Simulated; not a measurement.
**What other settings do to the phonons of BaPbO3 (model cell, started as cubic perovskite with Pb in the octahedra)**

Wanted: the effect of changed and faulty phonon settings on BaPbO3 (model cell, started as cubic perovskite with Pb in the octahedra).

Method: DFT PBEsol, scalar-relativistic, plane waves, PAW; PAW set soft_1.

The structure was built from a prototype and need not be the compound's stable phase.

**1. The starting structure**

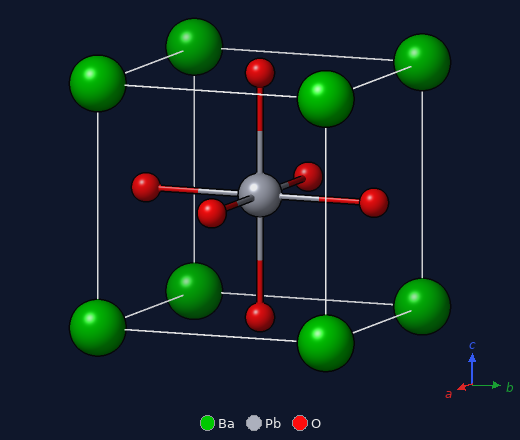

The cell as given, slightly off an axis (barium green, lead light grey, oxygen red). Some periodic images of atoms are drawn too.

**2. Modes at Γ**

The cell comes from relaxations at this level that are not shown. The zone centre comes first: it holds the modes that light can see, as far as symmetry allows. No field response is asked, since the mesh shows no gap.

input.yaml reads:

```yaml
crystal:
  lattice:
    - [4.2810551391, 0.0, 0.0]
    - [0.0, 4.2810551391, 0.0]
    - [0.0, 0.0, 4.2810551391]
  atoms:
    - { symbol: Ba, position: [0.0, 0.0, 0.0] }
    - { symbol: Pb, position: [0.5, 0.5, 0.5] }
    - { symbol: O, position: [0.5, 0.5, 0.0] }
    - { symbol: O, position: [0.5, 0.0, 0.5] }
    - { symbol: O, position: [0.0, 0.5, 0.5] }
kpoints:
  mp_grid: { grid: [8, 8, 8] }
hamiltonian:
  xc: pbesol
  pseudopotentials: { kind: paw, paw: { folder: soft_1 }, xc_functional: pbe }
scf:
  occupations: { method: methfessel_paxton, width: 0.2 }
output:
  eigenvalues: true
phonons:
  method: dfpt
```

Command:

```bash
> dft run input.yaml --threads 4 --pin off --max-ram 16384MiB --backend cpu --events-out ev --progress --plain --runs-dir out
```

Numbers of over 12 decimals in the logs are rounded to 6 here.

The log of the run:

```text
zone centre: on kpoints.mp_grid the ground state, and the responses unless they are solved on pairs of k-points, stand on 125 of the mesh's 512 k-points, reduced under 8 symmetry operations, with k and −k counted as one. Each operation leaves every solved displacement unchanged or reverses it
Engine: dft, aarch64-unknown-linux-gnu
Pseudopotentials: kind: paw
Pseudopotential: Ba, paw, valence charge 10, recommended cutoff 420 eV (normal), soft_1/Ba.paw
Pseudopotential: Pb, paw, valence charge 14, recommended cutoff 420 eV (normal), soft_1/Pb.paw
Pseudopotential: O, paw, valence charge 6, recommended cutoff 420 eV (normal), soft_1/O.paw
Functional definition: PBEsol
  exchange = pbesol_x
  correlation = pbesol_c
Crystal: 5 atoms, lattice volume = 78.461 Å³
Basis set: ecut = 420 eV, 1551 PW (Γ), exchange–correlation on 60×60×60 points (8 copies of the dense FFT grid, shifted against one another)
Bands: 26, of which v1, the nominal top of the filled ones, is band 21 counted from 1 (20 counted from 0)
Symmetry: 48 space group operations
k-points: 125 of 512 (irreducible under 8 space group operations)
Non-local potential: Ba, projectors of the file, l = 0: 3, l = 1: 2, l = 2: 2, l = 3: 2
Non-local potential: Pb, projectors of the file, l = 0: 2, l = 1: 2, l = 2: 2, l = 3: 1
Non-local potential: O, projectors of the file, l = 0: 2, l = 1: 2, l = 2: 1
PAW form: soft (Blöchl's): semilocal exchange-correlation on the pseudo side does not see the compensation charge
PAW frozen core: Ba, regenerated for the run's functional, and the local potential with it (the file was generated under x = pbe(κ = 0.804, μ = 0.219515), c = pbe(β = 0.066725))
PAW frozen core: Pb, regenerated for the run's functional, and the local potential with it (the file was generated under x = pbe(κ = 0.804, μ = 0.219515), c = pbe(β = 0.066725))
PAW frozen core: O, regenerated for the run's functional, and the local potential with it (the file was generated under x = pbe(κ = 0.804, μ = 0.219515), c = pbe(β = 0.066725))
PAW one-centre angular grid: Ba, 194 points (default); XC on 64 Gauss nodes
PAW one-centre angular grid: Pb, 590 points (default); XC on 64 Gauss nodes
PAW one-centre angular grid: O, 110 points (default); XC on 64 Gauss nodes
Initial density: superposition of atomic densities (chi_scale 0.1, normalization cell, long waves kept (reshape's long-wave potential 0.00 eV rms))
Initial wavefunctions: pseudopotential atomic-orbital guess
Functional: x = pbesol(κ = 0.804, μ = 0.123457), c = pbesol(β = 0.046)
SCF iter   1: F=—  HF=-19304.939869 eV  |F-HF|=—  |Δ(HF+E_count)|=         —  Δρ=5.67e-2  dr2=3.60e0  ethr=3.10e-3  ⟨swp⟩=10.9  Hψ=21596  notcnv=0
preconditioner: auto → Resta (q_TF=auto, 2.458 Å⁻¹)  ε∞=4.8  [insulator: Δε(μ)=0.307 eV  Ē_g=13.648 eV  σ=0.200 eV  W_gap=0.63  n_scr=18 (ndim 8)  ℏωp=26.5 eV  f_vac=0.000  D(μ)=0.30/eV (n_scr^D=0)  ε∞_Penn≈4.8]
SCF iter   2: F=—  HF=-19304.046746 eV  |F-HF|=—  |Δ(HF+E_count)|=   8.93e-1  S|Δr|=    0.00e0  Δρ=3.21e-2  dr2=1.32e0  ethr=3.10e-3  ⟨swp⟩=4.0  Hψ=6908  notcnv=0  defer=117
SCF iter   3: F=—  HF=-19303.526468 eV  |F-HF|=—  |Δ(HF+E_count)|=   5.20e-1  S|Δr|=    0.00e0  Δρ=8.21e-3  dr2=8.01e-2  ethr=3.10e-3  ⟨swp⟩=4.4  Hψ=6267  notcnv=0  defer=117
SCF iter   4: F=—  HF=-19303.498199 eV  |F-HF|=—  |Δ(HF+E_count)|=   2.83e-2  S|Δr|=    0.00e0  Δρ=1.90e-3  dr2=2.69e-3  ethr=1.91e-4  ⟨swp⟩=3.5  Hψ=7384  notcnv=0  defer=118
SCF iter   5: F=—  HF=-19303.498132 eV  |F-HF|=—  |Δ(HF+E_count)|=   6.77e-5  S|Δr|=    0.00e0  Δρ=3.68e-4  dr2=1.30e-4  ethr=6.40e-6  ⟨swp⟩=2.6  Hψ=5609  notcnv=0  defer=117
SCF iter   6: F=—  HF=-19303.498119 eV  |F-HF|=—  |Δ(HF+E_count)|=   1.23e-5  S|Δr|=    0.00e0  Δρ=7.95e-5  dr2=3.76e-6  ethr=3.10e-7  ⟨swp⟩=2.3  Hψ=5508  notcnv=0  defer=117
SCF iter   7: F=—  HF=-19303.498121 eV  |F-HF|=—  |Δ(HF+E_count)|=   1.50e-6  S|Δr|=    0.00e0  Δρ=2.17e-5  dr2=3.48e-7  ethr=8.96e-9  ⟨swp⟩=2.2  Hψ=5565  notcnv=0  defer=118
SCF iter   8: F=—  HF=-19303.498121 eV  |F-HF|=—  |Δ(HF+E_count)|=   3.53e-7  S|Δr|=    0.00e0  Δρ=4.84e-6  dr2=2.15e-8  ethr=8.29e-10  ⟨swp⟩=2.2  Hψ=5017  notcnv=0  defer=116
SCF iter   9: F=—  HF=-19303.498121 eV  |F-HF|=—  |Δ(HF+E_count)|=   2.37e-8  S|Δr|=    0.00e0  Δρ=1.46e-6  dr2=1.80e-9  ethr=5.12e-11  ⟨swp⟩=2.3  Hψ=5804  notcnv=0  defer=116
SCF iter  10: F=—  HF=-19303.498121 eV  |F-HF|=—  |Δ(HF+E_count)|=  3.27e-11  S|Δr|=    0.00e0  Δρ=4.81e-7  dr2=1.15e-10  ethr=4.28e-12  ⟨swp⟩=2.2  Hψ=5750  notcnv=0  defer=116
SCF iter  11: F=-19303.498121 eV  HF=-19303.498121 eV  |F-HF|=0.00e0  |Δ(HF+E_count)|=  1.09e-11  S|Δr|=    0.00e0  Δρ=8.33e-8  dr2=3.34e-12  ethr=1.00e-12  ⟨swp⟩=19.5  Hψ=26008  notcnv=0
SCF 1 converged in 11 iterations: F = -19303.498121 eV  dr2 = 3.34e-12
  greatest PAW one-centre occupation: 0.986 electrons in one spin orbital (limit 2), on the Pb atom at site 1 (counted from 0), in its partial waves of l = 2
DFPT response loops at Γ: preconditioner auto → Kerker (q_TF=auto, 2.458 Å⁻¹) (partly filled bands, converged f_vac=0.000); β = 1.00, the filter's whole step (`scf.mixing.beta` (0.50) is not read by the response loops under this deck's `scf.mixing.preconditioner`; to damp them name `kerker` or `kerker_dos`, under which they read `scf.mixing.beta`, and type it under 1.00, their step now; both keys bind the ground state too); Broyden in place of MSR1
SCF converged after 11 iterations
Stability not checked: this state was not tested for a lower state beside it, because cold or Methfessel-Paxton smearing, or corrected tetrahedra, fill the levels in a way that the test cannot read (fill_not_monotonic; see scf.lower_state_search)
Free energy (F): -19303.498121 eV
Harris-Foulkes:  -19303.498121 eV  (|F-HF|=0.00e0)
Internal energy: -19303.509131 eV  (E = F + TS)
E sigma→0 (E₀):  -19303.500874 eV
Entropy (-TS):   0.011009 eV (2.202 meV/atom)
Fermi energy:    9.134061 eV
--- Per-component energies (eV) ---
  E_band       = -15.323758
  E_kinetic    = 958.980774
  E_local      = -2322.965448  (includes V_loc(G=0)·N_el)
  E_nonlocal   = 567.517977
  E_hartree    = 888.825937
  E_xc         = -608.539649
  E_vxc        = -533.905308  (∫ρ·V_xc dr)
  E_paw        = -15836.631386  (= ΣΔE_a)
  E_vpaw       = -462.605780  (= ΣTr[D̂ρ^β])
  E_aug_tail   = 0.002234  (compensation charges beyond the density's cutoff)
  E_ewald      = -2951.019041
  E_core_change = 0.319471  (= ΣΔE_core)
  E_smearing   = 0.011009  (= −TS)
  E_closure    = 0.000000  (closes the sum)
  Σ components = -19303.498121   (vs F -19303.498121, Δ=0.00e0)
--- Band table (eV; the first three rows and the last of 125) ---
  k-point 0: bands = [... 17 lower, 8.1491, 8.1491, 8.5168, 8.5168, 8.5168, 13.8035, 13.8035, 15.5004, ... 1 higher]
  k-point 1: bands = [... 17 lower, 8.1202, 8.1202, 8.4848, 8.4848, 8.9871, 14.0243, 14.0326, 15.7892, ... 1 higher]
  k-point 2: bands = [... 17 lower, 8.0626, 8.0626, 8.4094, 8.4094, 10.3012, 14.5672, 14.6167, 16.2366, ... 1 higher]
  k-point 124: bands = [... 17 lower, 9.0651, 9.0651, 9.1352, 9.1352, 13.9135, 13.9135, 13.9135, 15.8999, ... 1 higher]
--- Phonons (Γ-DFPT): 4 representative perturbations + reference, on 125 of 512 k-points (Σ response iterations 13) ---
  k mesh reduced under 8 symmetry operations, with k and −k counted as one. Each operation leaves every solved displacement unchanged or reverses it
  ASR residual: 4.419e-5 → 0.000e0 eV/Å²; symmetrization residual: 1.465e-6 eV/Å²
  ASR residual per site (eV/Å²): 5.77e-6 1.04e-5 4.42e-5 4.42e-5 4.42e-5
  Γ frequencies (cm⁻¹): 0.00 0.00 0.00 44.04 44.04 44.04 83.25 83.25 83.25 130.94 130.94 130.94 564.34 564.34 564.34
  non-analytic LO–TO correction: not included (Born effective charges unavailable; polar crystals: no LO–TO splitting at Γ)
```

The job ended after 34 s (4 threads of Arm Neoverse V1, shared host; peak memory 1.2 GiB).

The column dr2 measures how far the density is from self-consistency, as an energy; F and HF (Harris–Foulkes) agree once it is small.

This step gave:

```
volume per atom                                         : 15.69 Å³
gap on the k-mesh                                       : 0 eV
sum-rule residual before enforcement                    : 4.42e-5 eV/Å²
point group                                             : m-3m
highest optical mode at the zone centre (no LO-TO term) : 564.3 cm⁻¹
lowest optical zone-centre mode                         : 44.04 cm⁻¹
```

Patterns of degenerate modes are one choice out of their space. The modes at Γ (shares of kinetic energy by element, %):

| mode | frequency (cm⁻¹) | symmetry | Ba % | Pb % | O % |
| --- | --- | --- | --- | --- | --- |
| 1 | 0.0 | acoustic | 35 | 53 | 12 |
| 2 | 0.0 | acoustic | 35 | 53 | 12 |
| 3 | 0.0 | acoustic | 35 | 53 | 12 |
| 4 | 44.0 | T1u | 46 | 6 | 48 |
| 5 | 44.0 | T1u | 46 | 6 | 48 |
| 6 | 44.0 | T1u | 46 | 6 | 48 |
| 7 | 83.2 | T2u | 0 | 0 | 100 |
| 8 | 83.2 | T2u | 0 | 0 | 100 |
| 9 | 83.2 | T2u | 0 | 0 | 100 |
| 10 | 130.9 | T1u | 19 | 37 | 44 |
| 11 | 130.9 | T1u | 19 | 37 | 44 |
| 12 | 130.9 | T1u | 19 | 37 | 44 |
| 13 | 564.3 | T1u | 0 | 4 | 96 |
| 14 | 564.3 | T1u | 0 | 4 | 96 |
| 15 | 564.3 | T1u | 0 | 4 | 96 |

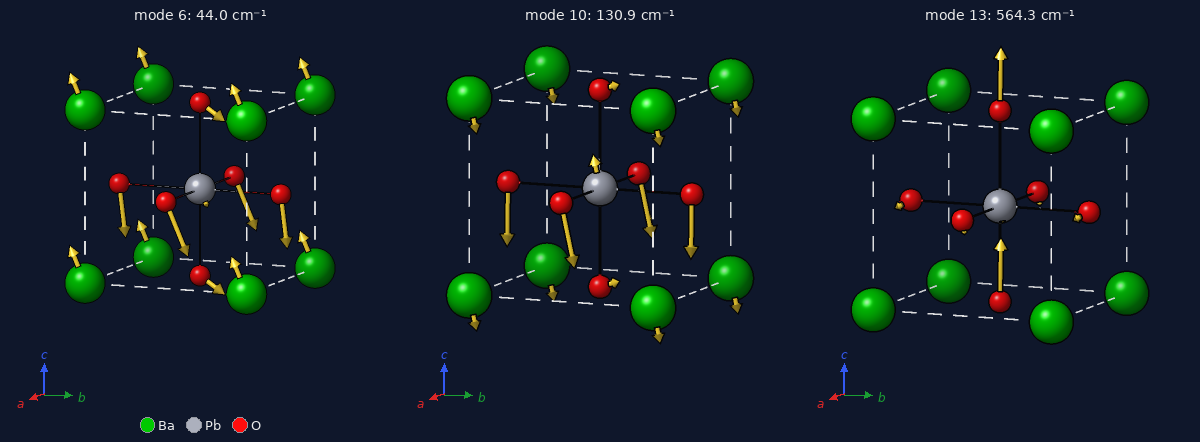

Displacement patterns of modes 6, 10 and 13 at Γ; arrows are exaggerated. Some periodic images of atoms are drawn too.

Before it was imposed, the acoustic sum rule was missed by 4.4e-5 eV/Å². Small misses are needed for a sound result but don't prove that mesh and cutoff are converged. The lowest optical mode is real, 44.0 cm⁻¹.

**3. Phonons on a q mesh**

Stability and thermal properties need the whole zone. Linear response on a 4×4×4 q mesh gives force constants as far as a supercell of that size would.

Changes to input.yaml since step 2:

```diff
@@ -22 +22,8 @@
   method: dfpt
+  qmesh: [4, 4, 4]
+  temperatures: { t_max: 1000, t_step: 50 }
+  qpath:
+    path:
+      - [[0.0, 0.0, 0.0], [0.0, 0.5, 0.0], [0.5, 0.5, 0.0], [0.0, 0.0, 0.0], [0.5, 0.5, 0.5], [0.0, 0.5, 0.0]]
+      - [[0.5, 0.5, 0.5], [0.5, 0.5, 0.0]]
+    npoints: 10
```

The log of the run:

```text
[...]
Crystal: 5 atoms, lattice volume = 78.461 Å³
Basis set: ecut = 420 eV, 1551 PW (Γ), exchange–correlation on 60×60×60 points (8 copies of the dense FFT grid, shifted against one another)
Bands: 26, of which v1, the nominal top of the filled ones, is band 21 counted from 1 (20 counted from 0)
Symmetry: 48 space group operations
k-points: 35 of 512
[...]
SCF iter   1: F=—  HF=-19304.939632 eV  |F-HF|=—  |Δ(HF+E_count)|=         —  Δρ=5.67e-2  dr2=3.60e0  ethr=3.10e-3  ⟨swp⟩=10.7  Hψ=5992  notcnv=0
[...]
SCF iter  11: F=-19303.498121 eV  HF=-19303.498121 eV  |F-HF|=3.64e-12  |Δ(HF+E_count)|=  1.09e-11  S|Δr|=    0.00e0  Δρ=6.86e-8  dr2=2.37e-12  ethr=1.00e-12  ⟨swp⟩=18.3  Hψ=7062  notcnv=0
SCF 1 converged in 11 iterations: F = -19303.498121 eV  dr2 = 2.37e-12
[...]
iter 1 solved again at ethr=6.15e-7 eV; its pass at ethr=3.10e-3 eV (dr2=2.58e-4 eV) is discarded
SCF iter   1: F=—  HF=-19303.498118 eV  |F-HF|=—  |Δ(HF+E_count)|=         —  Δρ=2.30e-6  dr2=1.75e-9  ethr=6.15e-7  ⟨swp⟩=3.5  Hψ=7894  notcnv=0
eigensolver tolerance schedule: the retry pair's looser diagonalisation over-reported the residual by 147337.85 of it (diagonalisation noise at an unbounded share of the residual, at the tolerance the schedule requests for it); recorded, not acted on — ethr = c·dr2/N_el stays at c = 1.0e-1
[...]
SCF iter   2: F=—  HF=-19303.498121 eV  |F-HF|=—  |Δ(HF+E_count)|=   3.29e-6  S|Δr|=    0.00e0  Δρ=1.13e-6  dr2=2.82e-10  ethr=4.17e-12  ⟨swp⟩=5.1  Hψ=2943  notcnv=0
[...]
SCF iter   7: F=-19303.498121 eV  HF=-19303.498121 eV  |F-HF|=7.28e-12  |Δ(HF+E_count)|=  7.28e-12  S|Δr|=    0.00e0  Δρ=5.83e-8  dr2=1.13e-12  ethr=1.00e-12  ⟨swp⟩=6.3  Hψ=3172  notcnv=0
SCF 2 converged in 7 iterations: F = -19303.498121 eV  dr2 = 1.13e-12
phonons: the bands overlap, so this run is a metal and interpolates without the dipole-dipole term. If the crystal is really an insulator or semiconductor, its LO-TO splitting is missing
NSCF: frozen V_eff on 35 k-points
[...]
DFPT response loops at q = (0, 0, 0) (fractional): preconditioner auto → Kerker (q_TF=auto, 2.458 Å⁻¹) (partly filled bands, converged f_vac=0.000); β = 1.00, the filter's whole step (`scf.mixing.beta` (0.50) is not read by the response loops under this deck's `scf.mixing.preconditioner`; to damp them name `kerker` or `kerker_dos`, under which they read `scf.mixing.beta`, and type it under 1.00, their step now; both keys bind the ground state too); Broyden in place of MSR1
[...]
SCF converged after 11 iterations
[...]
Free energy (F): -19303.498121 eV
[...]
Internal energy: -19303.509131 eV  (E = F + TS)
E sigma→0 (E₀):  -19303.500874 eV
Entropy (-TS):   0.011009 eV (2.202 meV/atom)
Fermi energy:    9.134061 eV
[...]
--- Band table (eV; the first three rows and the last of 35) ---
  k-point 0: bands = [... 17 lower, 8.1491, 8.1491, 8.5168, 8.5168, 8.5168, 13.8035, 13.8035, 15.5004, ... 1 higher]
  k-point 1: bands = [... 17 lower, 8.1202, 8.1202, 8.4848, 8.4848, 8.9871, 14.0243, 14.0326, 15.7892, ... 1 higher]
  k-point 2: bands = [... 17 lower, 8.0626, 8.0626, 8.4094, 8.4094, 10.3012, 14.5672, 14.6167, 16.2366, ... 1 higher]
  k-point 34: bands = [... 17 lower, 9.0651, 9.0651, 9.1352, 9.1352, 13.9135, 13.9135, 13.9135, 15.8999, ... 1 higher]
--- Phonons (Γ-DFPT): 4 representative perturbations + reference (Σ response iterations 13) ---
  ASR residual: 4.663e-5 → 0.000e0 eV/Å²; symmetrization residual: 1.010e-6 eV/Å²
  ASR residual per site (eV/Å²): 1.21e-6 1.35e-6 4.66e-5 4.66e-5 4.66e-5
[...]
--- Phonons (arbitrary-q DFPT): 10 irreducible q on the 4×4×4 mesh ---
  q = [0.0000, 0.0000, 0.0000] (star 1, of the zone-centre solve; hermiticity 1.15e-7, symmetrization 1.92e-12): -0.00 0.00 0.00 44.04 44.04 44.04 83.25 83.25 83.25 130.94 130.94 130.94 564.34 564.34 564.34
  q = [0.0000, 0.0000, 0.2500] (star 6, 9 solved perturbations in 1560 linear systems a pass and spin channel, the states on 200 of 512 k-point pairs; hermiticity 2.70e-7, symmetrization 1.36e-12): 40.24 40.24 59.88 59.88 78.71 102.07 102.07 110.73 125.25 130.52 130.52 222.61 568.16 568.16 579.01
[...]
q = [0.0000, 0.2500, -0.5000] (star 12, 15 solved perturbations on 200 of 512 k-point pairs; hermiticity 2.03e-7, symmetrization 1.37e-14): -108.48 51.83 57.89 64.51 87.47 111.47 131.45 135.44 146.01 174.53 196.12 285.99 468.10 575.99 635.82
[...]
sum rule: each row above includes the acoustic sum rule's correction from the zone centre's row sums; it moved no ω² by more than (0.89 cm⁻¹)²
  mesh force constants: q→R imaginary residual 1.21e-18; ASR residual 4.663e-5 → 0.000e0 eV/Å²; symmetrization residual 1.066e-14 eV/Å²
  interpolated dispersion: 62 rows × 15 modes
  density of states and harmonic sums: on the 16×16×16 q-mesh, interpolated from the force constants of a 4×4×4 supercell (no non-analytic term)
  largest difference from the sums on the solved wave vectors: F 7.51e-2 eV, S 9.08e-5 and C_V 2.16e-5 eV/K
  zero-point energy: 0.185082 eV/cell   skipped modes (ω ≤ 0): 251, of them read as no rigid motion or as one in doubt: 248 (1.552e0 modes/cell left out, lowest -163.44 cm⁻¹)   left out of the sums: 1.03e-1 of the cell's modes: C_V's classical limit lies that fraction below 3 k_B per atom; for a crystal, a wire or a layer, F and S can be off by more, and a phonons.interpolated_qmesh denser along its periods is the remedy for the sampling
```

The job ended after 13 min (4 threads; peak memory 2.7 GiB).

This step gave:

```yaml
sum_rule_residual_before_enforcement: 4.66e-5 eV/Å²
lowest_frequency_on_the_path: -163.4 cm⁻¹
highest_frequency_on_the_path_or_at_a_solved_wavevector: 659.7 cm⁻¹
lowest_mode_on_the_q_mesh_acoustic_modes_at_gamma_apart: -163.4 cm⁻¹
```

Frequencies (cm⁻¹) solved at each irreducible wavevector; negative means imaginary. Frequencies by wavevector, by row:

```csv
q in reciprocal lattice units,star,mode 1,mode 2,mode 3,mode 4,mode 13,mode 14,mode 15
0 0 0,1,0,0,0,44,564.3,564.3,564.3
0 0 0.25,6,40.2,40.2,59.9,59.9,568.2,568.2,579
0 0 -0.5,3,52.5,52.5,72.5,72.5,572,572,591.3
0 0.25 0.25,12,-80,35.9,51.6,76.1,501.4,572.1,626.7
0 0.25 -0.5,12,-108.5,51.8,57.9,64.5,468.1,576,635.8
0 -0.5 -0.5,3,-150.2,27.5,27.5,60.7,310.4,579.8,642.3
0.25 0.25 0.25,8,-99.3,-62.3,-62.3,56.7,503.8,503.8,646.5
0.25 0.25 -0.5,12,-125,-93.5,-68.7,61.3,451.5,507,652.7
0.25 -0.5 -0.5,6,-157.7,-113.9,-113.9,63.8,316.1,493.3,656.5
-0.5 -0.5 -0.5,1,-163.4,-163.4,-163.4,65.6,319.8,319.8,658.3
```

Symmetry leaves 10 wavevectors to solve. The lowest mode among them, the acoustic zeros apart, lies at q = (-0.5, -0.5, -0.5) and is imaginary, 163.4i cm⁻¹, so the energy falls along it.

(Continued in part 2 of 2.)

[Logs are printed without paths, hosts, clocks, repeated set-up lines and the standing remarks that a program may print on its own settings, such as how far it seeks lower states.]

[Hosts, paths, dates, database ids (printed as entryN), source tags and the programs' standing remarks are cut or masked in the printed files.]
